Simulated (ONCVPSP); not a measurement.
# Pseudopotential generation for Nd

- system: neodymium (Nd, Z = 60), core [Kr], reference valence 4d10 4f4 5s2 5p6 6s1.5 6p0.5, valence charge 24.
- method: ONCV potential, PBEsol, scalar-relativistic, made with ONCVPSP 4.0.1

### Input
```
# ATOM AND REFERENCE CONFIGURATION
# atsym  z   nc   nv     iexc    psfile
  Nd 60.00    8    6  -116133      upf
#
#   n    l    f
    1    0    2.00
    2    0    2.00
    2    1    6.00
    3    0    2.00
    3    1    6.00
    3    2   10.00
    4    0    2.00
    4    1    6.00
    4    2   10.00
    4    3    4.00
    5    0    2.00
    5    1    6.00
    6    0    1.50
    6    1    0.50
#
# PSEUDOPOTENTIAL AND OPTIMIZATION
# lmax
    3
#
#   l,   rc,      ep,       ncon, nbas, qcut
    0    2.35    0.00    5    8    4.80
    1    2.70    0.00    4    8    5.90
    2    0.90    0.00    4    9   17.50
    3    1.65    0.00    5   10    9.60
#
# LOCAL POTENTIAL
# lloc, lpopt,  rc(5),   dvloc0
    4    5    0.70   -1.00
#
# VANDERBILT-KLEINMAN-BYLANDER PROJECTORs
# l, nproj, debl
    0    3    3.50
    1    2    3.80
    2    1    2.60
    3    1    1.50
#
# MODEL CORE CHARGE
# icmod, fcfact, rcfact
    3    3.50    1.55
#
# LOG DERIVATIVE ANALYSIS
# epsh1, epsh2, depsh
   -6.00    5.00    0.04
#
# OUTPUT GRID
# rlmax, drl
    6.00    0.01
#
# TEST CONFIGURATIONS
# ncnf
    4
# nvcnf
#   n    l    f
    6
    4    2   10.00
    4    3    4.00
    5    0    2.00
    5    1    6.00
    6    0    2.00
    6    1    0.00
#
    6
    4    2   10.00
    4    3    4.00
    5    0    2.00
    5    1    6.00
    6    0    1.00
    6    1    0.00
#
    6
    4    2   10.00
    4    3    4.00
    5    0    2.00
    5    1    6.00
    6    0    0.00
    6    1    0.00
#
    7
    4    2   10.00
    4    3    4.00
    5    0    2.00
    5    1    6.00
    6    0    0.00
    6    1    0.00
    5    2    1.00
#
```

Run as:
```bash
oncvpsp.x < Nd.dat > Nd.out
```

### The program's output (extracts)
```
ONCVPSP  (Optimized Norm-Conservinng Vanderbilt PSeudopotential)
scalar-relativistic version 4.0.1

#   n    l    f        energy (Ha)
    1    0    2.00    -1.5943762E+03
    2    0    2.00    -2.5790926E+02
    2    1    6.00    -2.3058343E+02
    3    0    2.00    -5.5963067E+01
    3    1    6.00    -4.7346656E+01
    3    2   10.00    -3.5388343E+01
    4    0    2.00    -1.1138496E+01
    4    1    6.00    -8.3162744E+00
    4    2   10.00    -4.3060256E+00
    4    3    4.00    -8.7928729E-02
    5    0    2.00    -1.5112327E+00
    5    1    6.00    -8.3509612E-01
    6    0    1.50    -1.4205159E-01
    6    1    0.50    -5.5679097E-02

Reference configufation results
  iterations    36
  all-electron total energy (Ha)   -9.62042600D+03

Begin loop to  construct optimized pseudo wave functions
and semi-local pseudopoentials for all angular momenta

   Wellstate for l =  0  n =  8
     eigenvalue =   3.3579
     asymptotic potential =   3.8579
     half-point radius =  3.8260

Calculating optimized projector #   1

 for l=   0

    Fraction of norm inside rc  0.947352
    Optimizing pswf for qcut=   4.79 a_B^-1,  ecut=  11.48 Ha
    Residual kinetic energy error=  2.33D-04 Ha

    Energy error per electron        Cutoff
         Ha          eV             Ha
         0.01000     0.27211        7.48
         0.00100     0.02721        9.94
         0.00010     0.00272       17.67
         0.00001     0.00027       30.41

Calculating optimized projector #   2

 for l=   0

    Fraction of norm inside rc  0.058746
    Optimizing pswf for qcut=   4.79 a_B^-1,  ecut=  11.48 Ha
    Residual kinetic energy error=  8.58D-05 Ha

    Energy error per electron        Cutoff
         Ha          eV             Ha
         0.01000     0.27211        5.13
         0.00100     0.02721        8.77
         0.00010     0.00272       11.51
         0.00001     0.00027       26.02

Calculating optimized projector #   3

 for l=   0

    Fraction of norm inside rc  0.146244
    Optimizing pswf for qcut=   4.79 a_B^-1,  ecut=  11.48 Ha
    Residual kinetic energy error=  4.29D-03 Ha

    Energy error per electron        Cutoff
         Ha          eV             Ha
         0.01000     0.27211       10.40
         0.00100     0.02721       21.37
         0.00010     0.00272       46.28
         0.00001     0.00027       54.70

Calculating optimized projector #   1

 for l=   1

    Fraction of norm inside rc  0.931851
    Optimizing pswf for qcut=   5.89 a_B^-1,  ecut=  17.37 Ha
    Residual kinetic energy error=  8.06D-09 Ha

    Energy error per electron        Cutoff
         Ha          eV             Ha
         0.01000     0.27211        4.25
         0.00100     0.02721        5.53
         0.00010     0.00272        7.91
         0.00001     0.00027       11.91

Calculating optimized projector #   2

 for l=   1

    Fraction of norm inside rc  0.034172
    Optimizing pswf for qcut=   5.89 a_B^-1,  ecut=  17.37 Ha
    Residual kinetic energy error=  8.18D-09 Ha

    Energy error per electron        Cutoff
         Ha          eV             Ha
         0.01000     0.27211        2.72
         0.00100     0.02721        4.30
         0.00010     0.00272        5.80
         0.00001     0.00027       10.87

Calculating optimized projector #   1

 for l=   2

    Fraction of norm inside rc  0.789068
    Optimizing pswf for qcut=  17.49 a_B^-1,  ecut= 152.90 Ha
    Residual kinetic energy error=  3.60D-08 Ha

    Energy error per electron        Cutoff
         Ha          eV             Ha
         0.01000     0.27211       75.14
         0.00100     0.02721       93.90
         0.00010     0.00272      110.16
         0.00001     0.00027      124.52

Calculating optimized projector #   1

 for l=   3

    Fraction of norm inside rc  0.834000
    Optimizing pswf for qcut=   9.61 a_B^-1,  ecut=  46.16 Ha
    Residual kinetic energy error=  5.98D-04 Ha

    Energy error per electron        Cutoff
         Ha          eV             Ha
         0.01000     0.27211       39.08
         0.00100     0.02721       44.68
         0.00010     0.00272      140.66

Construct Vanderbilt / Kleinmman-Bylander projectors

B matrix Hermiticity error, ll=   0
   1   2    9.3667E-05
   1   3    4.7318E-04
   2   3   -1.3522E-04

  Orthonormal projector coefficients  3.0372E+01  4.5467E+00  8.0201E-01

B matrix Hermiticity error, ll=   1
   1   2    3.1401E-05

  Orthonormal projector coefficients  1.3274E+01  5.0051E-01

Model core correction analysis
  based on d2Exc/dn_idn_j

d2excae - all-electron derivatives

   -3.006412D-02   -1.931259D-02   -6.815792D-03   -4.255034D-03
   -5.704749D-04   -2.493792D-04
   -1.931266D-02   -1.701812D-02   -1.331559D-02   -1.063947D-02
   -2.028669D-03   -8.719904D-04
   -6.815705D-03   -1.331525D-02   -2.486486D-02   -2.175979D-02
   -1.593289D-03   -8.009018D-04
   -4.255017D-03   -1.063917D-02   -2.175979D-02   -2.207139D-02
   -2.969933D-03   -9.700534D-04
   -5.704769D-04   -2.028027D-03   -1.592930D-03   -2.969087D-03
   -2.687841D-02   -2.066540D-02
   -2.493802D-04   -8.716164D-04   -8.009247D-04   -9.700853D-04
   -2.064883D-02   -2.666578D-02

d2excps - pseudofunction derivatives with no core correction

   -4.789101D-02   -2.259800D-02   -1.041913D-02   -6.245408D-03
   -9.024234D-04   -3.750273D-04
   -2.259805D-02   -2.557922D-02   -1.750700D-02   -1.392663D-02
   -2.349574D-03   -1.057927D-03
   -1.041920D-02   -1.750689D-02   -2.304534D-02   -2.086513D-02
   -1.445395D-03   -7.355605D-04
   -6.245455D-03   -1.392650D-02   -2.086513D-02   -2.117657D-02
   -2.942880D-03   -9.339889D-04
   -9.024392D-04   -2.348949D-03   -1.445024D-03   -2.942033D-03
   -2.686725D-02   -2.066206D-02
   -3.750328D-04   -1.057559D-03   -7.355767D-04   -9.340168D-04
   -2.064550D-02   -2.666228D-02

rms 2nd derivative error    3.762447E-03

rmatch, rhocmatch    0.5596   61.6199

Teter function model core charge with specified parameters

d2excps - pseudofunction derivatives with core correction

   -3.229724D-02   -1.859313D-02   -8.728483D-03   -5.482449D-03
   -7.319440D-04   -3.240108D-04
   -1.859304D-02   -2.337858D-02   -1.685268D-02   -1.357001D-02
   -2.282946D-03   -1.033909D-03
   -8.728442D-03   -1.685251D-02   -2.285866D-02   -2.077937D-02
   -1.424460D-03   -7.292223D-04
   -5.482445D-03   -1.356985D-02   -2.077937D-02   -2.113952D-02
   -2.932633D-03   -9.310453D-04
   -7.319484D-04   -2.282315D-03   -1.424087D-03   -2.931785D-03
   -2.686500D-02   -2.066134D-02
   -3.240129D-04   -1.033538D-03   -7.292376D-04   -9.310728D-04
   -2.064477D-02   -2.666206D-02

rms 2nd derivative error    1.717089E-03

Pseudoatom total energy -257.041171

Diagnostic tests using Vanderbilt-Kleinman-Bylander pseudopotentials
  1 or more projectors used as specified by nproj input data

   l    rcore       rmatch      e in        delta e   norm test  slope test

   0   2.3517021   2.4231049  -1.5112327   0.0000007   1.0001176   1.0001128
   0   2.3517021   2.4231049  -0.1420516   0.0000011   1.0000218   1.0000182
   0   2.3517021   2.4231049   3.3579484   0.0000019   1.0003444   1.0003444

   1   2.7147750   2.7972015  -0.8350961   0.0000000   1.0000804   1.0000808
   1   2.7147750   2.7972015  -0.0556791   0.0000006   1.0000173   1.0000147

   2   0.9030367   0.9304548  -4.3060256  -0.0000913   0.9999825   1.0000500

   3   1.6523477   1.7025166  -0.0879287   0.0000021   1.0000118   1.0000029

 Testing for bound ghosts
   n   l    E NL Schr. Eq   E Basis Diag.   E Cutoff

       0                      -19.847172     63.44  WARNING - GHOST(-)
   1   0       -1.511232       -1.511220     63.44
   2   0       -0.142051       -0.115494     63.44

       1                      -10.602192     41.31  WARNING - GHOST(-)
   2   1       -0.835096       -0.835066     41.31
   3   1       -0.055679       -0.020723     41.31

   3   2       -4.306117       -4.305918    423.41

   4   3       -0.087927       -0.085944    180.86

 Testing for highly-localized positive-energy ghosts
       l    <radius>/rc     E Basis Diag.   E Cutoff

       0        0.849701        8.986467     63.44  WARNING - GHOST(+)

Test configuration 0

   n   l     f        eae           eps        diff
   1   0  2.0000-1594.37620862
   2   0  2.0000 -257.90925599
   2   1  6.0000 -230.58342562
   3   0  2.0000  -55.96306722
   3   1  6.0000  -47.34665569
   3   2 10.0000  -35.38834288
   4   0  2.0000  -11.13849581
   4   1  6.0000   -8.31627436
   4   2 10.0000   -4.30602559   -4.30611691   -9.13D-05
   4   3  4.0000   -0.08792873   -0.08792667    2.06D-06
   5   0  2.0000   -1.51123268   -1.51123195    7.37D-07
   5   1  6.0000   -0.83509612   -0.83509609    2.70D-08
   6   0  1.5000   -0.14205159   -0.14205051    1.08D-06
   6   1  0.5000   -0.05567910   -0.05567852    5.75D-07

    Total energies and differences
      AE_ref= -9.62042600D+03  AE_tst= -9.62042600D+03  dif=  0.00D+00
      PS_ref= -2.57041171D+02  PS_tst= -2.57041171D+02  dif= -2.27D-13
      PSP excitation error=  2.27D-13

Test configuration 1

   n   l     f        eae           eps        diff
   1   0  2.0000-1594.35386817
   2   0  2.0000 -257.88714703
   2   1  6.0000 -230.56129286
   3   0  2.0000  -55.94130990
   3   1  6.0000  -47.32489188
   3   2 10.0000  -35.36654079
   4   0  2.0000  -11.11653033
   4   1  6.0000   -8.29424768
   4   2 10.0000   -4.28389159   -4.28364479    2.47D-04
   4   3  4.0000   -0.06566345   -0.06550765    1.56D-04
   5   0  2.0000   -1.48795815   -1.48806171   -1.04D-04
   5   1  6.0000   -0.81206684   -0.81218717   -1.20D-04
   6   0  2.0000   -0.12937287   -0.12938381   -1.09D-05

    Total energies and differences
      AE_ref= -9.62042600D+03  AE_tst= -9.62046890D+03  dif= -4.29D-02
      PS_ref= -2.57041171D+02  PS_tst= -2.57083923D+02  dif= -4.28D-02
      PSP excitation error= -1.50D-04

Test configuration 2

   n   l     f        eae           eps        diff
   1   0  2.0000-1594.57217656
   2   0  2.0000 -258.10436890
   2   1  6.0000 -230.77866141
   3   0  2.0000  -56.15709664
   3   1  6.0000  -47.54070945
   3   2 10.0000  -35.58249259
   4   0  2.0000  -11.33284411
   4   1  6.0000   -8.51076578
   4   2 10.0000   -4.50075488   -4.50135346   -5.99D-04
   4   3  4.0000   -0.28283814   -0.28326465   -4.27D-04
   5   0  2.0000   -1.70791753   -1.70776675    1.51D-04
   5   1  6.0000   -1.03150051   -1.03135059    1.50D-04
   6   0  1.0000   -0.30127774   -0.30124508    3.27D-05

    Total energies and differences
      AE_ref= -9.62042600D+03  AE_tst= -9.62025469D+03  dif=  1.71D-01
      PS_ref= -2.57041171D+02  PS_tst= -2.56870066D+02  dif=  1.71D-01
      PSP excitation error=  2.04D-04

Test configuration 3

   n   l     f        eae           eps        diff
   1   0  2.0000-1594.82882118
   2   0  2.0000 -258.35933205
   2   1  6.0000 -231.03381173
   3   0  2.0000  -56.41006597
   3   1  6.0000  -47.79371789
   3   2 10.0000  -35.83568739
   4   0  2.0000  -11.58637017
   4   1  6.0000   -8.76453314
   4   2 10.0000   -4.75491320   -4.75704509   -2.13D-03
   4   3  4.0000   -0.53655357   -0.53788685   -1.33D-03
   5   0  2.0000   -1.96473203   -1.96439741    3.35D-04
   5   1  6.0000   -1.28609679   -1.28568654    4.10D-04

    Total energies and differences
      AE_ref= -9.62042600D+03  AE_tst= -9.61986180D+03  dif=  5.64D-01
      PS_ref= -2.57041171D+02  PS_tst= -2.56477132D+02  dif=  5.64D-01
      PSP excitation error=  1.58D-04

Test configuration 4

   n   l     f        eae           eps        diff
   1   0  2.0000-1594.50881140
   2   0  2.0000 -258.03854304
   2   1  6.0000 -230.71285793
   3   0  2.0000  -56.09353304
   3   1  6.0000  -47.47711336
   3   2 10.0000  -35.51846912
   4   0  2.0000  -11.26853577
   4   1  6.0000   -8.44608243
   4   2 10.0000   -4.43523250   -4.43401238    1.22D-03
   4   3  4.0000   -0.21732242   -0.21633338    9.89D-04
   5   0  2.0000   -1.63891637   -1.63872990    1.86D-04
   5   1  6.0000   -0.96678070   -0.96624587    5.35D-04
   5   2  1.0000   -0.22328550   -0.22409437   -8.09D-04

    Total energies and differences
      AE_ref= -9.62042600D+03  AE_tst= -9.62021659D+03  dif=  2.09D-01
      PS_ref= -2.57041171D+02  PS_tst= -2.56833222D+02  dif=  2.08D-01
      PSP excitation error=  1.46D-03
```

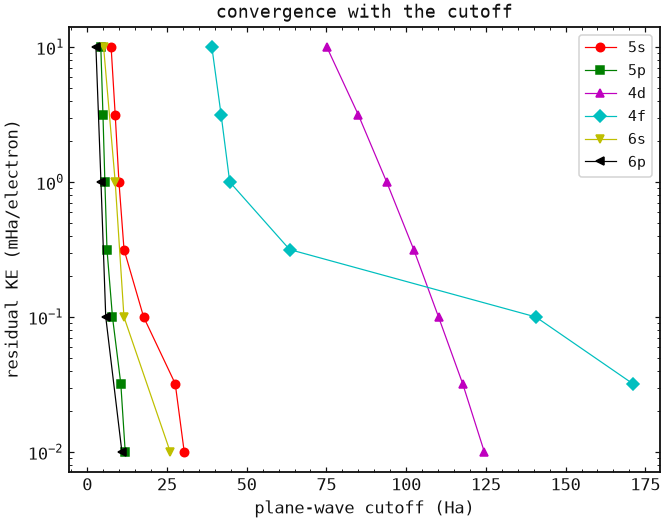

Fig. 1: Residual kinetic energy of the pseudo-waves (the first of each channel, and further valence shells) beyond the plane-wave cutoff, as the generator prints it.

- Cutoffs for 1 mHa per electron: 4d: 94 Ha; 4f: 45 Ha; 5s: 9.9 Ha; 6s: 8.8 Ha; 5p: 5.5 Ha; 6p: 4.3 Ha.
- Hardest wave at 1 mHa per electron: 4d, with rc = 0.90 bohr and qcut = 17.5 1/bohr. The optimisation minimises, but can't always remove, the kinetic energy above qcut²/2 = 153.1 Ha, and a larger rc would as a rule soften the wave at some cost in transferability.
- Cutoffs for the occupied states: 94 Ha for 1 mHa and 141 Ha for 0.1 mHa per electron. The first is set by 4d. The potential isn't sound: its ghost test gives GHOST(-) flagged for s at -540.1 eV, p at -288.5 eV; GHOST(+) flagged for s at 244.5 eV.

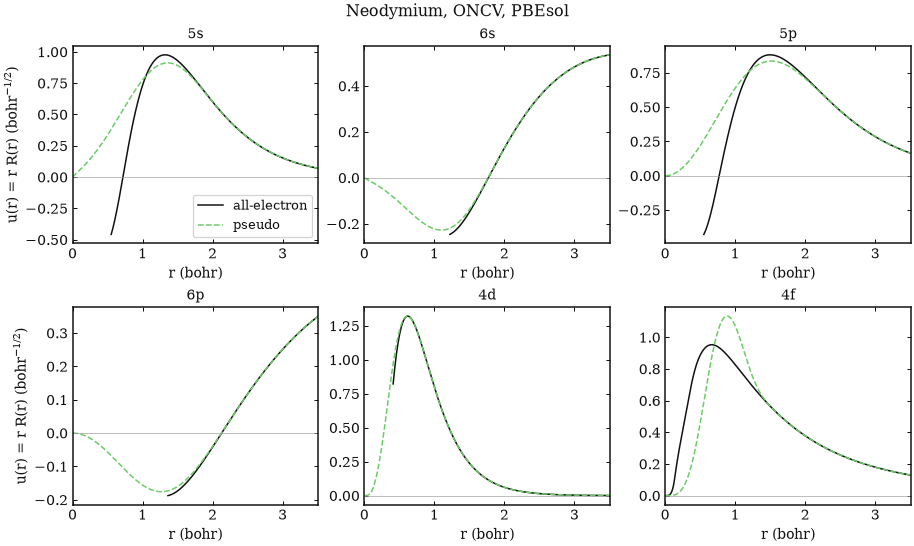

Fig. 2: Partial waves u(r) = r R(r), all-electron (solid) and pseudo (dashed). The innermost oscillations of some all-electron curves aren't drawn. Reference configuration 4d10 4f4 5s2 5p6 6s1.5 6p0.5.

- Matching radii: 5s at 2.35 bohr; 6s at 2.35 bohr; 5p at 2.70 bohr; 6p at 2.70 bohr; 4d at 0.90 bohr; 4f at 1.65 bohr. The curves merge smoothly, so the plot gives these only roughly.
- Nodes of the pseudo-waves: 5s has no node; 6s has a node at about 1.8 bohr; 5p has no node; 6p has a node at about 2.1 bohr; 4d has no node; 4f has no node. A node in 6s and 6p is expected, since a lower shell of the same l is also in the valence and the two must stay orthogonal.

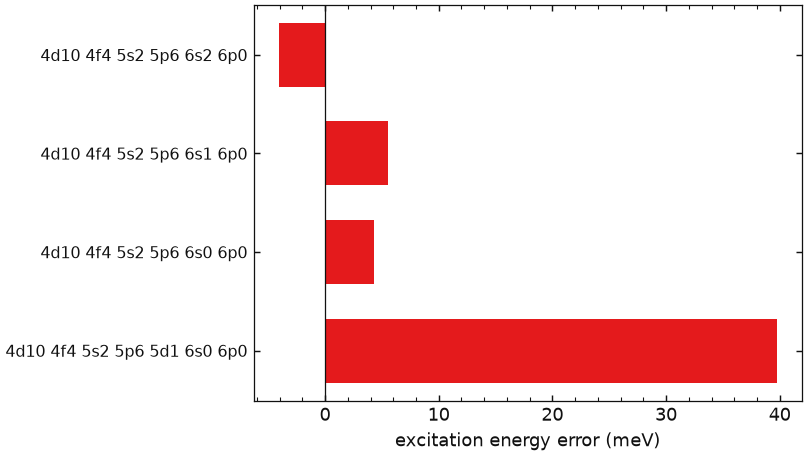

Fig. 3: Errors, all-electron minus pseudo, of the energies of valence configurations relative to the unpolarised reference 4d10 4f4 5s2 5p6 6s1.5 6p0.5.

- Worst configuration: 4d10 4f4 5s2 5p6 5d1 6s0 6p0 (charge +1): the error is +40 meV on an all-electron energy of +5.70 eV relative to the reference, or 0.7 %.
- Errors in meV: 4d10 4f4 5s2 5p6 6s2 6p0: -4.1; 4d10 4f4 5s2 5p6 6s1 6p0: +5.6; 4d10 4f4 5s2 5p6 6s0 6p0: +4.3; 4d10 4f4 5s2 5p6 5d1 6s0 6p0: +40.

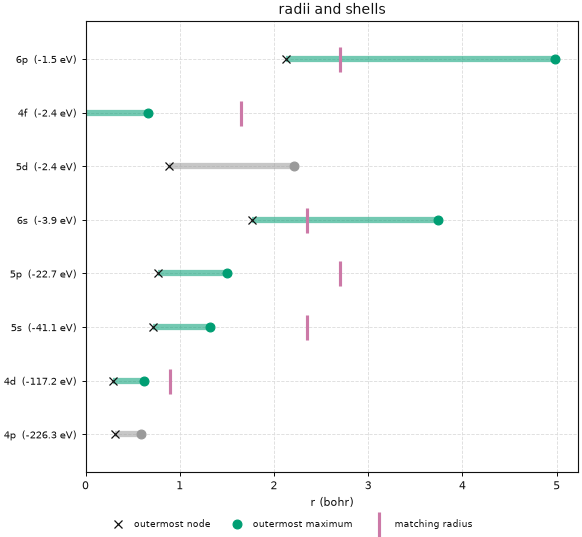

Fig. 4: Outer shells of the all-electron reference atom: each bar runs from the outermost node (or the nucleus) to the outermost maximum of u(r); the tick is the radius chosen for the pseudo-wave. Shells without a tick have no pseudo-wave of their own. Levels, nodes and maxima are from ld1.x, scalar-relativistic.

- Radii against the shells: 4d: 0.90 bohr, outside the maximum; 5s: 2.35 bohr, outside the maximum; 5p: 2.70 bohr, outside the maximum; 6s: 2.35 bohr, between node and maximum; 4f: 1.65 bohr, outside the maximum; 6p: 2.70 bohr, between node and maximum.

### Key numbers

- outcome: generated, with a ghost state
- cutoffs needed: 94 Ha and 141 Ha (the cutoffs at which the residual kinetic energy of the hardest occupied pseudo-wave falls to 1 and 0.1 mHa per electron)
- ghost test: GHOST(-) flagged for s at -540.1 eV, p at -288.5 eV; GHOST(+) flagged for s at 244.5 eV
- largest excitation error: +40 meV (all-electron minus pseudo) for 4d10 4f4 5s2 5p6 5d1 6s0 6p0, out of 4 test configurations
- rms error of d²Exc/dni dnj: 3.76 mHa without and 1.72 mHa with the model core
- range over which the phases arctan(r R′/R) at the test radius agree within 0.05 rad (a looser test near the poles than one of phase shifts): s: over the whole range computed; p: up to about 3.5 Ha; d: over the whole range computed; f: up to about 1.0 Ha
- hardware: 1 CPU thread, shared host
- wall time: 9.8 s

### Remarks

The potential has a bound ghost state, so it can't be used as it stands.
